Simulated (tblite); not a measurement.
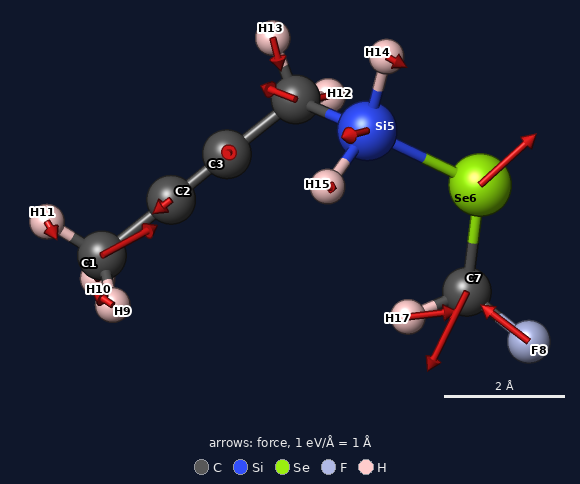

Starting geometry of C$_{5}$H$_{9}$FSeSi with the computed forces as red arrows. The picture is a ball-and-stick view, seen at a tilt.

All numbers below come from GFN2-xTB geometry optimisation, gas phase (tblite 0.8.0). 

**What follows when this structure is relaxed?**

It isn't relaxed: the largest force vector, on a C atom, is 1.55 eV/Å. The final displacements have little in common with the starting forces (cosine between the two patterns 0.18). Over 208 geometry steps the energy falls by 11.4 kcal/mol. The atom that moves furthest after the best rigid fit is the F atom (2.67 Å). By element the largest moves are F 2.67 Å, H 1.61 Å, C 1.07 Å, Se 0.40 Å, Si 0.37 Å. Some distances before and after: C–Se 1.915 → 1.965 Å, C–C 1.484 → 1.447 Å, C–H 1.126 → 1.093 Å, C–Si 1.893 → 1.918 Å. Among the angles between lasting bonds that change: Si–Se–C 114.4° → 97.9°, Se–Si–H 110.5° → 102.7°, C–Si–H 105.3° → 110.7°. Among other motions, groups turn about C–Se by about 75°, C–Si by about 35°. The run took 3.1 s on 1 thread of Intel(R) Xeon(R) Processor @ 2.70GHz, on a shared host.
